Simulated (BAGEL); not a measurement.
# One shape, several levels: AlF3 (SMILES [F][Al]([F])[F])

Aim: a comparison of 6 runs (HF/STO-3G, HF/3-21G, HF/def2-SVP, B3LYP/6-31G*, RI-MP2/pcseg-1) of AlF3. 

The calculation is run with BAGEL 1.2.2.

12 further runs of the same task are left out: 4 that didn't finish, 8 set aside as unsound or not needed.

**1. The structure to begin with**

AlF3: 4 atoms, total charge 0, spin state singlet. As SMILES, `[F][Al]([F])[F]`. The shape comes from GFN2-xTB, which is rough for such elements, and wasn't checked as a minimum.

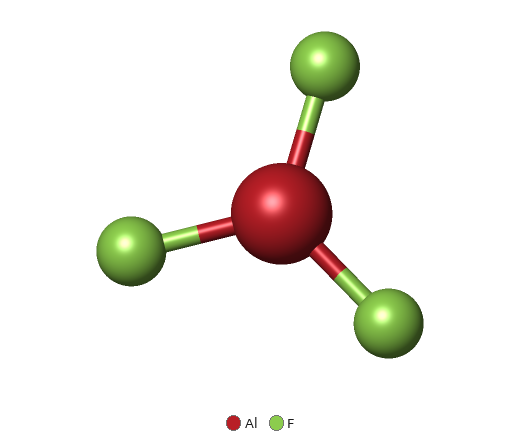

The structure, seen from a chosen angle (aluminium red, fluorine green).

**2. The energy at HF/STO-3G (run 1)**

Input file job.json:

```json
{ "bagel": [

{
  "title": "molecule",
  "basis": "sto-3g",
  "df_basis": "qzvpp-jkfit",
  "angstrom": true,
  "geometry": [
    { "atom": "Al", "xyz": [   -0.000200,   -0.000290,   -0.001260 ] },
    { "atom": "F", "xyz": [    1.630840,   -0.027090,    0.013490 ] },
    { "atom": "F", "xyz": [   -0.791540,    1.425990,   -0.016640 ] },
    { "atom": "F", "xyz": [   -0.839100,   -1.398610,    0.004400 ] }
  ]
},
{
  "title": "hf",
  "df": false
},
{
  "title": "print",
  "file": "orbitals.molden",
  "orbitals": true
}

]}
```

Started as:

```bash
BAGEL_NUM_THREADS=1 BAGEL job.json > job.out
```

Log:

```text
* using 1 threads per process

  ===============================================================
  ===============================================================

  *** Geometry ***

  { "atom" : "Al", "xyz" : [     -0.000378,     -0.000548,     -0.002381 ] },
  { "atom" : "F", "xyz" : [      3.081841,     -0.051193,      0.025492 ] },
  { "atom" : "F", "xyz" : [     -1.495794,      2.694731,     -0.031445 ] },
  { "atom" : "F", "xyz" : [     -1.585669,     -2.642990,      0.008315 ] },

  Number of auxiliary basis functions:      359

  Since a DF basis is specified, we compute 2- and 3-index integrals:
    o Being stored without compression. Storage requirement is 0.002 GB

  Number of basis functions:       24
  Number of electrons      :       40

    * METHOD: MOLECULE                             0.08

  *** RHF ***

  === Nuclear Repulsion ===
   159.3952553357

      * DIIS with orbital gradients will be used.

  === RHF iteration (sto-3g) ===
      0       -533.08773787          0.03232159           0.02
      1       -533.24244879          0.00459412           0.02
      2       -533.24731883          0.00109231           0.02
      3       -533.24757028          0.00013397           0.02
      4       -533.24757724          0.00003469           0.02
      5       -533.24757770          0.00000343           0.02
      6       -533.24757771          0.00000051           0.02
      7       -533.24757771          0.00000003           0.02
      8       -533.24757771          0.00000001           0.01
    * SCF iteration converged.

    * Permanent dipole moment:
           (    0.000813,     0.001185,     0.004576) a.u.

    * METHOD: HF                                   0.20

    * METHOD: PRINT                                0.00

  ===============================================================
```

It took 0.4 s on 1 thread of Arm Neoverse V1, shared host.

**3. A single-point energy at HF/3-21G (run 2)**

Input file calc.json:

```json
{ "bagel" : [

{
  "title" : "molecule",
  "basis" : "3-21g",
  "df_basis" : "qzvpp-jkfit",
  "geometry" : [
    { "atom" : "Al", "xyz" : [    -0.00037795,    -0.00054802,    -0.00238105 ] },
    { "atom" : "F", "xyz" : [     3.08184095,    -0.05119268,     0.02549241 ] },
    { "atom" : "F", "xyz" : [    -1.49579382,     2.69473056,    -0.03144504 ] },
    { "atom" : "F", "xyz" : [    -1.58566919,    -2.64298986,     0.00831479 ] }
  ]
},

{ "title" : "hf", "df" : false },

{ "title" : "print", "file" : "orbitals.molden", "orbitals" : true }

]}
```

Started as:

```bash
BAGEL_NUM_THREADS=1 BAGEL calc.json > calc.out
```

Log:

```text
* using 1 threads per process

  ===============================================================
  ===============================================================

  *** Geometry ***

  { "atom" : "Al", "xyz" : [     -0.000378,     -0.000548,     -0.002381 ] },
  { "atom" : "F", "xyz" : [      3.081841,     -0.051193,      0.025492 ] },
  { "atom" : "F", "xyz" : [     -1.495794,      2.694731,     -0.031445 ] },
  { "atom" : "F", "xyz" : [     -1.585669,     -2.642990,      0.008315 ] },

  Number of auxiliary basis functions:      359

  Since a DF basis is specified, we compute 2- and 3-index integrals:
    o Being stored without compression. Storage requirement is 0.005 GB

  Number of basis functions:       40
  Number of electrons      :       40

    * METHOD: MOLECULE                             0.08

  *** RHF ***

  === Nuclear Repulsion ===
   159.3952553172

      * DIIS with orbital gradients will be used.

  === RHF iteration (3-21g) ===
      0       -537.10780122          0.05403917           0.02
      1       -537.47046437          0.01998609           0.02
      2       -537.51993717          0.00491432           0.02
      3       -537.52316198          0.00045853           0.02
      4       -537.52323078          0.00009699           0.02
      5       -537.52323394          0.00001807           0.02
      6       -537.52323401          0.00000300           0.02
      7       -537.52323401          0.00000131           0.02
      8       -537.52323401          0.00000028           0.02
      9       -537.52323401          0.00000004           0.02
     10       -537.52323401          0.00000001           0.02
    * SCF iteration converged.

    * Permanent dipole moment:
           (    0.000952,     0.001426,     0.006381) a.u.

    * METHOD: HF                                   0.27

    * METHOD: PRINT                                0.00

  ===============================================================
```

It took 0.48 s on 1 thread of Arm Neoverse V1, shared host.

Runs 3 to 5 aren't shown in full; the table further down has their settings and results.

**4. A single-point energy at RI-MP2/pcseg-1 (density fitting with tzvpp-jkfit) (run 6)**

Input file input.json:

```json
{ "bagel": [

{
  "title": "molecule",
  "basis": "pcseg-1.json",
  "df_basis": "tzvpp-jkfit",
  "angstrom": false,
  "finite_nucleus": true,
  "geometry": [
    { "atom": "Al", "xyz": [ -0.00037795, -0.00054802, -0.00238105 ] },
    { "atom": "F", "xyz": [  3.08184095, -0.05119268,  0.02549241 ] },
    { "atom": "F", "xyz": [ -1.49579382,  2.69473056, -0.03144504 ] },
    { "atom": "F", "xyz": [ -1.58566919, -2.64298986,  0.00831479 ] }
  ]
},
{ "title": "hf" },
{ "title": "mp2", "ncore": 8 }

]}
```

The basis set pcseg-1 is read from a file made from the Basis Set Exchange's data (not shown).

Started as:

```bash
BAGEL_NUM_THREADS=1 BAGEL input.json > input.out
```

Log:

```text
* using 1 threads per process

  ===============================================================
  ===============================================================

  *** Geometry ***

  { "atom" : "Al", "xyz" : [     -0.000378,     -0.000548,     -0.002381 ] },
  { "atom" : "F", "xyz" : [      3.081841,     -0.051193,      0.025492 ] },
  { "atom" : "F", "xyz" : [     -1.495794,      2.694731,     -0.031445 ] },
  { "atom" : "F", "xyz" : [     -1.585669,     -2.642990,      0.008315 ] },

[... 23 lines left out ...]
    * SCF iteration converged.
[... 1 line left out ...]
    * Permanent dipole moment:
[... 2 lines left out ...]
    * METHOD: HF                                   0.32

  *** RHF ***

  === Nuclear Repulsion ===
   159.3952553172

      * DIIS with orbital gradients will be used.

  === RHF iteration (pcseg-1.json) ===
      0       -540.35272824          0.00000000           0.02
    * SCF iteration converged.

    * Permanent dipole moment:
           (    0.001140,     0.001604,     0.006319) a.u.

  === DF-MP2 calculation ===

    * freezing 8 orbitals
    * 3-index integral transformation done
    * assembly done

      MP2 correlation energy:   -0.6135762206      0.01

      MP2 total energy:       -540.9663044643

    * METHOD: MP2                                  0.06

  ===============================================================
```

Wall time 0.6 s (1 thread of Arm Neoverse V1, shared host).

**5. The series**

| run | level | integral approximation | Cartesian functions | energy (Eh) | dipole moment (D) | HOMO energy (eV) | LUMO energy (eV) | wall time |
| --- | --- | --- | --- | --- | --- | --- | --- | --- |
| 1 | HF/STO-3G | none | no | -533.247578 | 0.01 | -10.28 | 10.03 | 0.4 s |
| 2 | HF/3-21G | none | no | -537.523234 | 0.02 | -16.34 | 2.16 | 0.48 s |
| 3 | HF/def2-SVP | none | no | -540.139125 | 0.02 | -17.15 | 1.57 | 1.5 s |
| 4 | B3LYP/6-31G* (density fitting with qzvpp-jkfit, spherical functions) | qzvpp-jkfit | no | -542.163378 | 0.01 | -10.80 | -1.57 | 1.9 s |
| 5 | B3LYP/6-31G* (density fitting with qzvpp-jkfit, Cartesian functions) | qzvpp-jkfit | yes | -542.170134 | 0.01 | -10.81 | -1.59 | 2.2 s |
| 6 | RI-MP2/pcseg-1 (density fitting with tzvpp-jkfit) | tzvpp-jkfit | no | -540.966304 | – | – | – | 0.6 s |

**6. What came out**

| quantity | value |
| --- | --- |
| run 6: total energy | -540.96630 Eh |
| run 6: correlation energy (8 core orbitals frozen) | -613.6 mEh |

Over runs 1, 2, 3, 4, 5 the HOMO–LUMO gap runs from 9.22 eV (B3LYP/6-31G*) to 20.31 eV (HF/STO-3G). The two ends differ in method and basis. In run 1 the basis is minimal, so the values are rough. All runs together took 7 s, the longest 2.2 s.
